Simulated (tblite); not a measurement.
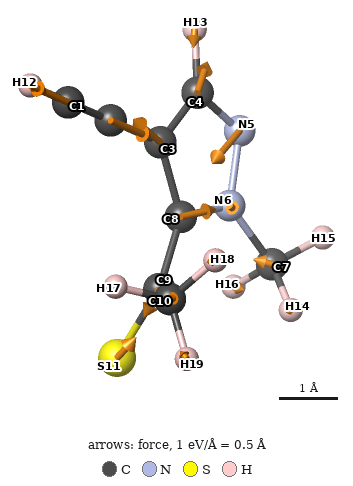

Starting geometry of C8H8N2S with the computed forces as orange arrows. The picture is a ball-and-stick view, seen from a free direction.

Level of theory: GFN2-xTB geometry optimisation, gas phase (tblite). 

Q: What follows when this structure is relaxed?

A: It isn't relaxed: the largest force vector, on a C atom, is 2.38 eV/Å. The final displacements have little in common with the starting forces (cosine between the two patterns 0.12). Over 98 geometry steps the energy falls by 0.433 eV. The S atom moves most after the best rigid fit: 1.80 Å. Largest moves by element: S 1.80 Å, H 1.01 Å, C 0.56 Å, N 0.17 Å. Some distances before and after: C–C 1.437 → 1.401 Å, N–N 1.349 → 1.316 Å, C–C 1.385 → 1.416 Å, C–H 1.075 → 1.049 Å. Among the angles between lasting bonds that change: C–N–N 103.4° → 107.4°, C–C–S 119.9° → 123.7°, H–C–H 111.7° → 108.2°. Groups turn about C–C by about 55°, C–C by about 40°, C–N by about 25°. The run took 1.2 s on 1 thread of Intel(R) Xeon(R) Platinum 8375C CPU @ 2.90GHz, on a shared host.
